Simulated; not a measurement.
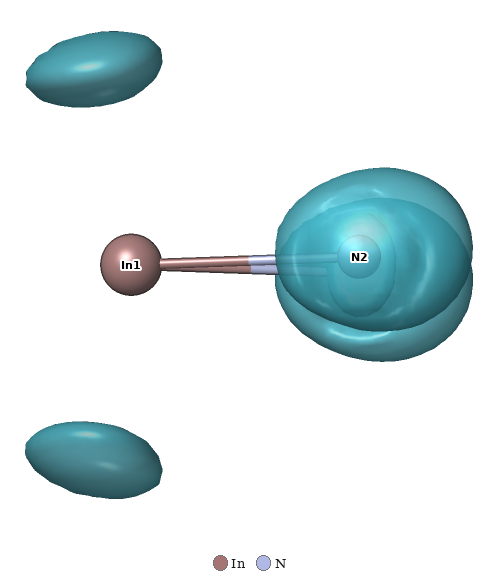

*InN2 (quartet). Isosurface of the ELF at 0.8 (cyan), seen from one side. Only the valence region is drawn (cores and ρ < 0.01 e/Å³ removed).*

Geometry: r2SCAN-D4/def2-TZVP; core potentials replace the inner electrons of In.

Level of theory: UKS PBE0-D4/def2-TZVP.

**Identify the bonds, lone pairs and shells in this picture.**

At this value the surface marks out one region between bonded N–N atoms (shared pairs), two lobes on In, pointing away from the bonds (non-bonding electrons) and two lobes on N, pointing away from the bonds (non-bonding electrons).

Values along some short contacts:
N–N (1.15 Å): the ELF peaks at about 0.85 between the atoms; a short, multiple covalent bond. In–N (2.34 Å): the ELF peaks at about 0.75 in the valence shell of N, 0.6 Å from its nucleus, and drops to about 0.10 between the two atoms.

Timing: the PBE0-D4/def2-TZVP single point behind this (3 atoms in its input) took 3.6 s of wall time on 4 threads of Intel Xeon Platinum 8488C. Command: `dft run in.yaml --threads 4 --pin off --events-out ev --progress --plain --max-ram 3916MiB`. The host was shared, and the program was a development build.
